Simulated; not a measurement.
# V(100) / 5.5 Å vacuum / Mo(100) under bias, part 2 of 2

Aim: the current through V(100) / 5.5 Å vacuum / Mo(100) against voltage, with the density solved under bias.

unnamed code; plane-wave DFT, LDA, PAW files; density and current solved under bias between two reservoirs (Landauer), atoms on ideal sites; PAW set soft_1 (the session's first sound run).

So far: The structure; Current against voltage.

### Step 2. Current against voltage (continued)

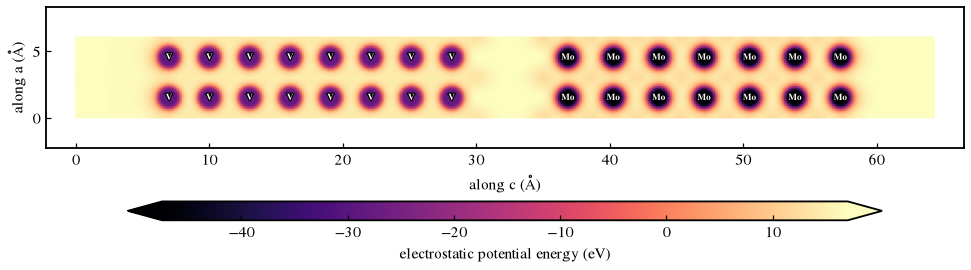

Electrostatic potential energy in the ca plane at fractional y = 0.000, with atoms of V and Mo within 0.2 Å of it. With pseudopotentials it is smooth inside the atoms' cores, unlike the true potential. The map starts off the cell's origin, so that atoms lie inside it.

The biased cycles converged, and the potential of a lead differs from one period to the next by at most 43 meV, within some hundredths of an eV as wanted.

By hand: at 0.6 V the transmission averages 0.0827 per spin between −V/2 and V/2, so I ≈ G0 T V = 7.748×10⁻⁵ S × 0.0827 × 0.6 V = 3.8e-6 A, against 3.9e-6 A from the program's sum.

### Step 3. Differences of the sweep

This step: plane-wave DFT, LDA, PAW files; density and current solved under bias between two reservoirs (Landauer), differences of the sweep; PAW set soft_1.

The dI/dV by differences by bias:

```
bias (V)  dI/dV by differences (G0 a cell)
  -0.450                            0.0827
  -0.150                            0.0819
   0.150                            0.0820
   0.450                            0.0853
```

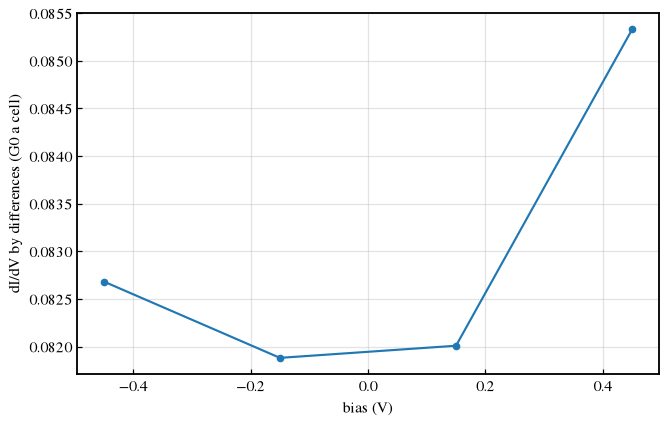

dI/dV by differences, plotted against bias.

Rectification, by row:

```
|V| (V)  I(+V) / |I(-V)|
    0.3            1.002
    0.6            1.017
```

### Step 4. The same junction, with changed settings: output.current_voltage.temperature = 400.0

The run is repeated with changed settings as a check of sensitivity.

This step: plane-wave DFT, LDA, PAW files; density and current solved under bias between two reservoirs (Landauer), atoms on ideal sites; changed: output.current_voltage.temperature = 400.0; PAW set soft_1.

input.yaml

```yaml
crystal:
  lattice:
    - [3.026, 0.0, 0.0]
    - [0.0, 3.026, 0.0]
    - [0.0, 0.0, 64.3191063787]
  atoms:
    - { symbol: V, position: [0.0, 0.0, 0.1088323578] }
    - { symbol: V, position: [0.5, 0.5, 0.1323556946] }
    - { symbol: V, position: [0.0, 0.0, 0.1558790314] }
    - { symbol: V, position: [0.5, 0.5, 0.1794023681] }
    - { symbol: V, position: [0.0, 0.0, 0.2029257049] }
    - { symbol: V, position: [0.5, 0.5, 0.2264490417] }
    - { symbol: V, position: [0.0, 0.0, 0.2499723784] }
    - { symbol: V, position: [0.5, 0.5, 0.2734957152] }
    - { symbol: V, position: [0.0, 0.0, 0.297019052] }
    - { symbol: V, position: [0.5, 0.5, 0.3205423887] }
    - { symbol: V, position: [0.0, 0.0, 0.3440657255] }
    - { symbol: V, position: [0.5, 0.5, 0.3675890623] }
    - { symbol: V, position: [0.0, 0.0, 0.391112399] }
    - { symbol: V, position: [0.5, 0.5, 0.4146357358] }
    - { symbol: V, position: [0.0, 0.0, 0.4381590726] }
    - { symbol: V, position: [0.5, 0.5, 0.4616824093] }
    - { symbol: Mo, position: [0.5, 0.5, 0.5471935476] }
    - { symbol: Mo, position: [0.0, 0.0, 0.5736530934] }
    - { symbol: Mo, position: [0.5, 0.5, 0.6001126391] }
    - { symbol: Mo, position: [0.0, 0.0, 0.6265721848] }
    - { symbol: Mo, position: [0.5, 0.5, 0.6530317306] }
    - { symbol: Mo, position: [0.0, 0.0, 0.6794912763] }
    - { symbol: Mo, position: [0.5, 0.5, 0.705950822] }
    - { symbol: Mo, position: [0.0, 0.0, 0.7324103678] }
    - { symbol: Mo, position: [0.5, 0.5, 0.7588699135] }
    - { symbol: Mo, position: [0.0, 0.0, 0.7853294592] }
    - { symbol: Mo, position: [0.5, 0.5, 0.811789005] }
    - { symbol: Mo, position: [0.0, 0.0, 0.8382485507] }
    - { symbol: Mo, position: [0.5, 0.5, 0.8647080964] }
    - { symbol: Mo, position: [0.0, 0.0, 0.8911676422] }
kpoints:
  mp_grid: { grid: [6, 6, 1] }
hamiltonian:
  xc: lda
  pseudopotentials: { kind: paw, paw: { folder: soft_1 }, xc_functional: pbe }
scf:
  occupations: { method: fermi_dirac, width: 0.1 }
  max_iter: 80
output:
  current_voltage:
    leads: [[7, 9], [22, 24]]
    bias: [0.3, -0.3, 0.6, -0.6]
    kmesh: [14, 14]
    de: 0.036
    electrode_ends: [15, 16]
    temperature: 400.0
  write_potential: true
  write_density: true
  volumetric_format: npy
```

Launch:

```sh
dft run input.yaml --threads 4 --pin off --max-ram 15360MiB --backend cpu --events-out ev --progress --plain --runs-dir out
```

Numbers of over 12 decimals in the logs are rounded to 6 here.

Log:

```text
[...]
Crystal: 30 atoms, lattice volume = 588.949 Å³
Basis set: ecut = 420 eV, 11367 PW (Γ)
Bands: 243, of which v1, the nominal top of the filled ones, is band 202 counted from 1 (201 counted from 0)
Symmetry: 8 space group operations
[...]
k-points: 10 of 36
[...]
SCF iter   1: F=—  HF=-113611.828058 eV  |F-HF|=—  |Δ(HF+E_count)|=         —  Δρ=1.39e-1  dr2=2.43e4  ethr=3.10e-3  ⟨swp⟩=9.9  Hψ=10973  notcnv=0
[...]
SCF iter  19: F=-113557.010003 eV  HF=-113557.010003 eV  |F-HF|=9.88e-9  |Δ(HF+E_count)|=   1.28e-7  Δρ=1.17e-6  dr2=1.85e-8  ethr=2.48e-11  ⟨swp⟩=1.0  Hψ=5173  notcnv=0
SCF 1 converged in 19 iterations: F = -113557.010003 eV  dr2 = 1.85e-8
[...]
bias +0 V, iteration  1: dr2 4.22e-1 eV, mean Fermi level 12.6267 eV
bias +0 V, iteration  2: dr2 1.76e-3 eV, mean Fermi level 12.6273 eV
bias +0 V, iteration  3: dr2 9.30e-4 eV, mean Fermi level 12.6271 eV
bias +0 V, iteration  4: dr2 5.67e-5 eV, mean Fermi level 12.6276 eV
bias +0 V, iteration  5: dr2 4.20e-5 eV, mean Fermi level 12.6277 eV
bias +0 V, iteration  6: dr2 1.35e-5 eV, mean Fermi level 12.6278 eV
bias +0 V, iteration  7: dr2 4.46e-7 eV, mean Fermi level 12.6278 eV
bias +0 V, iteration  8: dr2 1.27e-8 eV, mean Fermi level 12.6278 eV
bias +0.3 V, iteration  1: dr2 5.03e2 eV, mean Fermi level 12.5862 eV
bias +0.3 V, iteration  2: dr2 4.08e1 eV, mean Fermi level 12.6155 eV
bias +0.3 V, iteration  3: dr2 1.81e0 eV, mean Fermi level 12.6227 eV
bias +0.3 V, iteration  4: dr2 2.35e-2 eV, mean Fermi level 12.6259 eV
bias +0.3 V, iteration  5: dr2 1.53e-3 eV, mean Fermi level 12.6263 eV
bias +0.3 V, iteration  6: dr2 1.45e-5 eV, mean Fermi level 12.6264 eV
bias +0.3 V, iteration  7: dr2 3.26e-5 eV, mean Fermi level 12.6264 eV
bias +0.3 V, iteration  8: dr2 6.74e-7 eV, mean Fermi level 12.6263 eV
bias +0.3 V, iteration  9: dr2 4.56e-7 eV, mean Fermi level 12.6263 eV
bias +0.3 V, iteration 10: dr2 1.15e-8 eV, mean Fermi level 12.6263 eV
bias -0.3 V, iteration  1: dr2 2.33e-1 eV, mean Fermi level 12.6294 eV
bias -0.3 V, iteration  2: dr2 1.65e-2 eV, mean Fermi level 12.6292 eV
bias -0.3 V, iteration  3: dr2 6.97e-5 eV, mean Fermi level 12.6290 eV
bias -0.3 V, iteration  4: dr2 1.69e-5 eV, mean Fermi level 12.6290 eV
bias -0.3 V, iteration  5: dr2 2.96e-5 eV, mean Fermi level 12.6290 eV
bias -0.3 V, iteration  6: dr2 9.71e-6 eV, mean Fermi level 12.6290 eV
bias -0.3 V, iteration  7: dr2 5.61e-7 eV, mean Fermi level 12.6290 eV
bias -0.3 V, iteration  8: dr2 4.35e-8 eV, mean Fermi level 12.6290 eV
bias +0.6 V, iteration  1: dr2 9.10e-1 eV, mean Fermi level 12.6288 eV
bias +0.6 V, iteration  2: dr2 1.32e-1 eV, mean Fermi level 12.6303 eV
bias +0.6 V, iteration  3: dr2 7.71e-3 eV, mean Fermi level 12.6304 eV
bias +0.6 V, iteration  4: dr2 8.21e-4 eV, mean Fermi level 12.6306 eV
bias +0.6 V, iteration  5: dr2 1.64e-3 eV, mean Fermi level 12.6302 eV
bias +0.6 V, iteration  6: dr2 3.38e-4 eV, mean Fermi level 12.6304 eV
bias +0.6 V, iteration  7: dr2 9.09e-6 eV, mean Fermi level 12.6305 eV
bias +0.6 V, iteration  8: dr2 1.55e-6 eV, mean Fermi level 12.6305 eV
bias +0.6 V, iteration  9: dr2 1.69e-7 eV, mean Fermi level 12.6305 eV
bias +0.6 V, iteration 10: dr2 4.89e-9 eV, mean Fermi level 12.6305 eV
bias -0.6 V, iteration  1: dr2 2.12e0 eV, mean Fermi level 12.6292 eV
bias -0.6 V, iteration  2: dr2 6.73e-1 eV, mean Fermi level 12.6324 eV
bias -0.6 V, iteration  3: dr2 3.10e-1 eV, mean Fermi level 12.6328 eV
bias -0.6 V, iteration  4: dr2 9.49e-3 eV, mean Fermi level 12.6328 eV
bias -0.6 V, iteration  5: dr2 2.24e-3 eV, mean Fermi level 12.6326 eV
bias -0.6 V, iteration  6: dr2 1.01e-3 eV, mean Fermi level 12.6325 eV
bias -0.6 V, iteration  7: dr2 1.75e-4 eV, mean Fermi level 12.6325 eV
bias -0.6 V, iteration  8: dr2 1.89e-5 eV, mean Fermi level 12.6325 eV
bias -0.6 V, iteration  9: dr2 9.63e-8 eV, mean Fermi level 12.6326 eV
transmission: 127 of 1224 steps passed
transmission: 247 of 1224 steps passed
[...]
transmission: 1224 of 1224 steps passed
[...]
SCF converged after 19 iterations
Free energy (F): -113557.010003 eV
[...]
Internal energy: -113555.640155 eV  (E = F + TS)
E sigma→0 (E₀):  -113556.325079 eV
Entropy (-TS):   -1.369847 eV (-45.662 meV/atom)
Fermi energy:    12.625358 eV
[...]
--- Band table (eV; the first three rows and the last of 10) ---
  k-point 0: bands = [... 198 lower, 12.9834, 12.9846, 12.9846, 12.9965, 12.9965, 13.0075, 13.0275, 13.0275, ... 37 higher]
  k-point 1: bands = [... 198 lower, 12.7222, 12.7228, 12.7576, 12.7699, 12.7774, 12.7991, 12.8791, 12.8874, ... 37 higher]
  k-point 2: bands = [... 198 lower, 12.5832, 12.6096, 12.6150, 12.6173, 12.7133, 12.7198, 12.7260, 12.7308, ... 37 higher]
  k-point 9: bands = [... 198 lower, 13.4706, 13.4706, 13.6119, 13.6119, 13.9506, 13.9506, 14.1285, 14.1422, ... 37 higher]
--- Current–voltage curve ---
[...]
electrodes : end at 29.69 and 35.19 Å
  density    : 452 bands, filled at a thermal energy of 1.000e-1 eV; current at 400 K
[...]
-0.3    -1.8776e-6          -1.1354e-6           -1.8830e-6       3.3118e-9     -0.292          -3.40e-3           38.4   8
[...]
-0.6    -3.8204e-6          -2.5671e-6           -3.8134e-6       4.5334e-8     -0.580          -4.52e-3           38.9   9
  At 0 V the conductance is 6.8182e-6 S, 7.4461e13 S/m².
```

It took 36 min on 4 threads of Arm Neoverse V1, shared host; peak memory 6.1 GiB; 2.2 h of CPU time.

This step gave:

* conductance at 0 V: 7.45e13 S/m²
* conductance at 0 V per cell: 0.08800 G₀
* current at 0.3 V: 1.94e-6 A
* current at -0.3 V: -1.88e-6 A
* current at 0.6 V: 3.90e-6 A
* current at -0.6 V: -3.82e-6 A
* I/V at the lowest positive bias, per cell: 0.08356 G₀

Cell area 9.157 Å². The current through one cell, I by bias:

```
bias (V)  current through one cell, I (μA)
  -0.600                             -3.82
  -0.300                             -1.88
   0.000                                 0
   0.300                              1.94
   0.600                              3.90
```

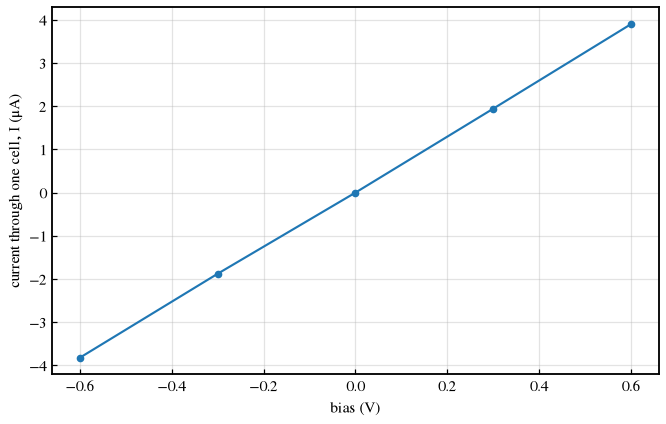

Current through one cell, I, plotted against bias.

Curves for up to five of the biases; the window between the two Fermi levels is ±V/2. Table of transmission per spin, zone mean by energy, zero at the mean Fermi level; read off at these points:

```
energy (eV)     0 V   0.3 V  -0.3 V    0.6 V  -0.6 V
     -0.648       -       -       -  0.00958  0.0635
     -0.540       -       -       -  0.00938  0.0431
     -0.396       -  0.0220  0.0461   0.0275  0.0326
     -0.288  0.0444  0.0696  0.0386   0.0280  0.0522
     -0.180  0.0278  0.0356  0.0553   0.0606  0.0667
     -0.072  0.0713  0.0450  0.0632   0.0609  0.0785
      0.000  0.0895   0.101  0.0911   0.0575  0.0777
      0.072  0.0947   0.116   0.100   0.0984  0.0646
      0.180   0.123   0.143  0.0462    0.109  0.0894
      0.216   0.145   0.141  0.0522    0.126   0.113
      0.288  0.0882   0.145   0.100    0.130   0.160
      0.396       -   0.114   0.151    0.147   0.153
      0.540       -       -       -    0.153   0.158
      0.648       -       -       -    0.133   0.154
```

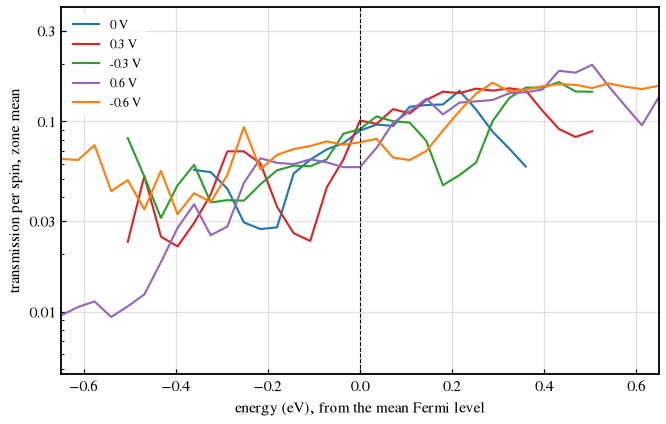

Transmission per spin, zone mean against energy.

Table of open channels of the leads at 0 V, zone mean by energy, zero at the Fermi level:

```
energy (eV)  channels left  channels right
     -0.360           2.46            1.64
     -0.324           2.65            1.60
     -0.288           2.77            1.58
     -0.252           2.87            1.60
     -0.216           2.93            1.72
     -0.180           2.93            1.70
     -0.144           2.81            1.60
     -0.108           2.69            1.60
     -0.072           2.73            1.68
     -0.036           2.55            1.63
      0.000           2.42            1.62
      0.036           2.32            1.60
      0.072           2.28            1.74
      0.108           2.28            1.74
      0.144           2.28            1.68
      0.180           1.99            1.70
      0.216           1.91            1.66
      0.252           1.83            1.79
      0.288           1.73            2.03
      0.324           1.59            2.11
      0.360           1.42            2.13
```

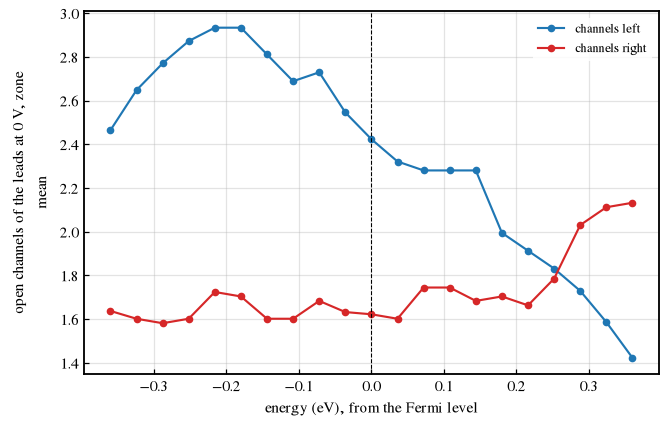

Open channels of the leads at 0 V, zone mean against energy.

The Hartree potential energy less that at 0 V, planar mean by z:

```
z (Å)  0.3 V (eV)  -0.3 V (eV)  0.6 V (eV)  -0.6 V (eV)
    0    -0.00135       5.6e-4     0.00344      0.00111
   10       0.148       -0.149       0.303       -0.295
   20       0.141       -0.147       0.290       -0.292
   30       0.134       -0.126       0.266       -0.179
   40      -0.132        0.143      -0.269        0.283
   50      -0.150        0.150      -0.294        0.303
   60      -0.131        0.131      -0.256        0.262
```

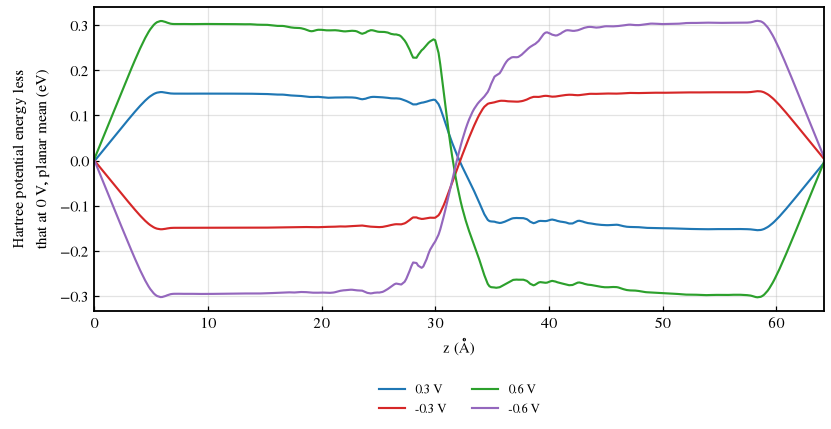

Hartree potential energy less that at 0 V, planar mean, plotted against z.

With the changed settings the conductance at 0 V moves by -0.24 % from the earlier run's 7.5e13 S/m².

### Step 5. Results

| Property | Result |
| --- | --- |
| conductance at 0 V | 7.5e13 S/m² |
| current density at -0.6 V | -4.18e13 A/m² |
| current density at -0.3 V | -2.08e13 A/m² |
| current density at 0.3 V | 2.08e13 A/m² |
| current density at 0.6 V | 4.25e13 A/m² |
| voltage drop at 0.6 V | 0.562 V |

In words: The junction passes 4.2e13 A/m² at 0.6 V and has a conductance of 7.5e13 S/m² at 0 V. With 0.088 G0 per surface cell the junction lies between tunnelling and contact. 93.6 % of the bias falls between the cuts in the two leads at 0.6 V, the rest at the reservoirs. From 0.3 to 0.6 V in size, I/V changes by a factor of 1.0 on the positive branch (near linear) and 1.0 on the negative one (near linear). On every other k-point the current differs by up to 40 % (at -0.3 V), so the mesh isn't converged. Mo(100) is compressed by 3.8 % in plane to fit V(100), at its own atomic volume.

[Logs are printed without paths, hosts, clocks, repeated set-up lines and the standing remarks that a program may print on its own settings, such as how far it seeks lower states.]

[Hosts, paths, dates, database ids (printed as entryN), source tags and the programs' standing remarks are cut or masked in the printed files.]
